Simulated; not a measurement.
# CH2FNOSn (SMILES O=C=[N][SnH2][F]) at HF/STO-3G

What is the energy change on altering one bond length of CH2FNOSn at HF/STO-3G? 

The calculation is run with an electronic-structure code.

143 further runs of the same task are left out: 2 that didn't finish, 141 set aside as unsound or not needed.

**1. Starting point**

The species is CH2FNOSn (7 atoms), meant as a singlet with charge 0. As SMILES, `O=C=[N][SnH2][F]`. Geometry: relaxed at PBE0-D4/def2-TZVP. This is one conformer, not always the lowest.

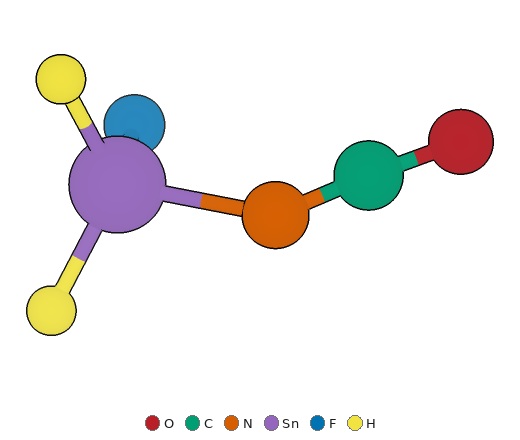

The structure, seen from a chosen angle (oxygen red, carbon teal, nitrogen orange, tin purple, fluorine blue, hydrogen yellow).

**2. The energy at HF/STO-3G**

molecule.yaml reads:

```yaml
crystal:
  periodic: [false, false, false]
  atoms:
    - {symbol: O, position_ang: [-0.221700, -2.869300, -0.931600]}
    - {symbol: C, position_ang: [-0.121500, -1.906800, -0.283800]}
    - {symbol: "N", position_ang: [-0.020900, -0.958200, 0.449400]}
    - {symbol: Sn, position_ang: [0.157400, 1.031600, 0.318500]}
    - {symbol: F, position_ang: [-0.877100, 1.510000, -1.220100]}
    - {symbol: H, position_ang: [-0.618600, 1.696100, 1.665200]}
    - {symbol: H, position_ang: [1.763800, 1.428500, -0.043200]}
basis:
  gaussian:
    orbitals: STO-3G
hamiltonian:
  xc: hf
accuracy: high
output: {orbitals: {seedname: orbitals}}
```

Launch:

```sh
$ dft run molecule.yaml --threads 1 --pin off --max-ram 3480MiB --events-out events.jsonl --progress --plain --runs-dir runs
```

Log:

```text
Warning: RAYON_NUM_THREADS=1 ignored (pool sized by the plan → 1); use --threads N
Functional definition: HF
  name "HF"
  exchange = exact_x
  correlation = 0
961 factors; integrals over basis functions are off by at most 3.7e-8 eV
mean field evaluation 1: about -169454.7495 eV, gradient 3.4e1 eV
mean field evaluation 2: about -169454.8385 eV, gradient 3.4e1 eV
mean field evaluation 4: about -169458.7554 eV, gradient 3.1e0 eV
mean field evaluation 8: about -169458.7909 eV, gradient 1.0e-1 eV
mean field -169458.79102197 eV, -6227.4957067634 hartree, gradient 4.4e-8 eV, S^2 0.000000; 0 other end points of the search recorded, 0 dependent functions left out
reference -169458.79102197 eV, -6227.4957067634 hartree; 41, 41 occupied and 8, 8 virtual orbitals, 961 factors
Total energy: -169458.79102197 eV, -6227.4957067634 hartree
```

Wall time 1.1 s (1 thread of Arm Neoverse V2, shared host); peak memory 0.13 GiB.

**3. The distorted shape at the same level**

job.yaml reads:

```yaml
basis:
  gaussian: {orbitals: STO-3G}
crystal:
  periodic: [false, false, false]
  atoms:
    - {symbol: O, position_ang: [-0.066518, -2.941063, -0.700799]}
    - {symbol: C, position_ang: [0.033682, -1.978563, -0.052999]}
    - {symbol: "N", position_ang: [0.134282, -1.029963, 0.680201]}
    - {symbol: Sn, position_ang: [0.312582, 0.959837, 0.549301]}
    - {symbol: F, position_ang: [-0.877100, 1.510000, -1.220100]}
    - {symbol: H, position_ang: [-0.463418, 1.624337, 1.896001]}
    - {symbol: H, position_ang: [1.918982, 1.356737, 0.187601]}
accuracy: high
output: {orbitals: {seedname: orbitals}}
hamiltonian: {xc: hf}
total_charge: 0
```

Launch:

```sh
$ dft run job.yaml --threads 1 --pin off --max-ram 3480MiB --events-out events.jsonl --progress --plain --runs-dir runs
```

Log:

```text
Warning: RAYON_NUM_THREADS=1 ignored (pool sized by the plan → 1); use --threads N
Functional definition: HF
  name "HF"
  exchange = exact_x
  correlation = 0
955 factors; integrals over basis functions are off by at most 4.8e-8 eV
mean field evaluation 1: about -169452.5441 eV, gradient 3.5e1 eV
mean field evaluation 2: about -169452.6163 eV, gradient 3.5e1 eV
mean field evaluation 4: about -169457.7595 eV, gradient 3.8e0 eV
mean field evaluation 8: about -169457.8048 eV, gradient 1.2e-1 eV
mean field -169457.80490735 eV, -6227.4594677195 hartree, gradient 3.3e-8 eV, S^2 0.000000; 0 other end points of the search recorded, 0 dependent functions left out
reference -169457.80490735 eV, -6227.4594677195 hartree; 41, 41 occupied and 8, 8 virtual orbitals, 955 factors
Total energy: -169457.80490735 eV, -6227.4594677195 hartree
```

It took 1.2 s on 1 thread of Arm Neoverse V2, shared host; peak memory 0.13 GiB.

**4. Results**

At HF/STO-3G:

```
                                                          quantity           value
                                         first shape: total energy  -6227.49571 Eh
                                          first shape: HOMO energy        -7.92 eV
                                          first shape: LUMO energy         8.72 eV
                                        first shape: HOMO–LUMO gap        16.63 eV
                                     distorted shape: total energy  -6227.45947 Eh
                                      distorted shape: HOMO energy        -7.90 eV
                                      distorted shape: LUMO energy         7.81 eV
                                    distorted shape: HOMO–LUMO gap        15.70 eV
energy change with the Sn4–F5 bond stretched from 1.915 to 2.202 Å        0.986 eV
```

In words: With the Sn4–F5 bond stretched from 1.915 to 2.202 Å the energy rises by 0.99 eV (95.1 kJ/mol). The first shape isn't relaxed at this level, so the change isn't measured from a minimum. The minimal basis adds a large error of its own. Relativity is left out (first shape) although the molecule holds a heavy atom. Relativity is left out (distorted shape) although the molecule holds a heavy atom.
